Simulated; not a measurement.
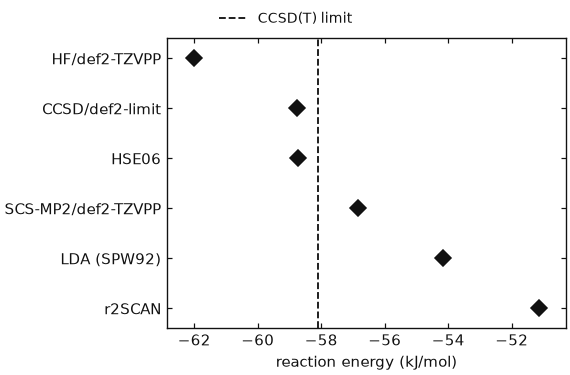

Electronic reaction energy of InHClF ([F][InH][Cl]) + HCl (Cl) → InHCl₂ ([Cl][InH][Cl]) + HF (F) (SMILES in brackets) at several levels (functionals in def2-TZVPP unless a basis is named), isolated molecules at PBE0-D4 triple-zeta geometries, minima by their frequencies, no zero-point or thermal terms. The line is frozen-core CCSD(T) at the basis limit (MP2 extrapolated from triple and quadruple zeta, plus CCSD(T) less MP2 in a smaller set). The distance of SCS-MP2/def2-TZVPP to the limit includes basis error. Core potentials past Kr.

Question: What do zero-point energy and temperature add?

Answer: Zero-point change 5.3 kJ/mol; at 298.15 K and 1 bar the CCSD(T) limit plus thermal terms gives an enthalpy of reaction of −52.2 and a free energy of −49.7 kJ/mol (harmonic PBE0-D4 modes, ideal gas).

Question: Give the values.

Answer:
```csv
level,kJ/mol,less CCSD(T) limit
HF/def2-TZVPP,−62.0,−3.9
CCSD/def2-limit,−58.8,−0.7
HSE06,−58.7,−0.6
SCS-MP2/def2-TZVPP,−56.9,1.3
LDA (SPW92),−54.2,4.0
r2SCAN,−51.1,7.0
CCSD(T) limit,−58.1,0.0
```

Known limits of this run: outer-core shells are correlated without core-valence functions, which makes the correlated values less sure; spin-orbit coupling is left out, and with In it can shift these values.
